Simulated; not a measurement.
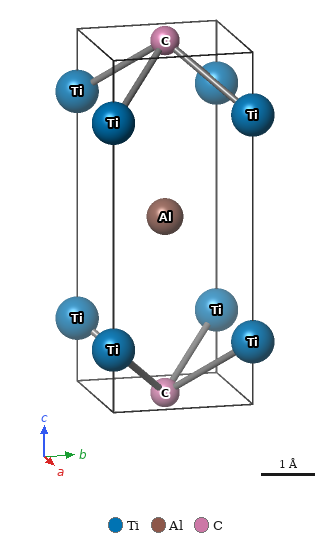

Figure 1. The structure (ball-and-stick view of the cell of the calculation, seen slightly off an axis). An atom can appear more than once, as a periodic image.

**Single-point calculation of Ti2AlC**

Ti2AlC (P4/mmm, 4 atoms in the cell), set up with DFT, PBE, plane waves, PAW, Ueff = 4 eV on Ti f.

The structure was made by a generator, so it may or may not be a known phase.

## The input
```yaml
crystal:
  lattice:
    - [2.7613451816, 0.0, 0.0]
    - [0.0, 2.7613451816, 0.0]
    - [0.0, 0.0, 6.9315917913]
  atoms:
    - { symbol: Ti, position: [0.0, 0.0, 0.1778284326], spin: 0.49 }
    - { symbol: Ti, position: [0.0, 0.0, 0.8221715674], spin: 0.49 }
    - { symbol: Al, position: [0.5, 0.5, 0.5] }
    - { symbol: C, position: [0.5, 0.5, 0.0] }
basis:
  ecutwfc: 420
kpoints:
  mp_grid: { grid: [16, 16, 8] }
hamiltonian:
  xc: pbe
  hubbard: { sites: [{ species: Ti, l: f, u_eff: 4.0 }] }
scf:
  occupations: { method: gaussian, width: 0.1 }
  max_iter: 60
output:
  forces: true
  eigenvalues: true
  stress: true
magnetization:
  spin_polarized: true
```

Machine: 1 thread of Intel Xeon @ 2.50GHz (Skylake/Cascade Lake), 189 GiB of memory available, shared host.

Run as:
```bash
dft run input.yaml --threads 1 --pin off --max-ram 2560MiB --backend cpu --events-out ev --progress --plain --runs-dir out
```

## The program's output
```
Error: inconsistent input (hamiltonian.hubbard.sites[].l, hamiltonian.hubbard.sites[].shell): the file of Ti doesn't list 4f, and it can't be added: PBE doesn't bind the shell 4f of the free atom, whose level lies at +1.05 eV. Type an atom or ion with it (hamiltonian.pseudopotentials.projection_atoms), take another file or name another shell
```

## What the run reported

| quantity | value |
| --- | --- |
| outcome | refused by the program |
| space group (tolerance 0.01 Å) | P4/mmm (123) |

This input holds a deliberate fault: a U on a shell that isn't there (`hamiltonian.hubbard`). The program refused the input: “inconsistent input (hamiltonian.hubbard.sites[].l, hamiltonian.hubbard.sites[].shell): the file of Ti doesn't list 4f, and it can't be added: PBE doesn't bind the shell 4f of the free atom, whose level lies at +1.05 eV …”

Run time: the run behind this (4 atoms in its input) lasted 1.7 s of wall time on one thread of Intel Xeon at 2.5 GHz (Skylake/Cascade Lake). The machine was shared, so the time is rough. The program was a development build.
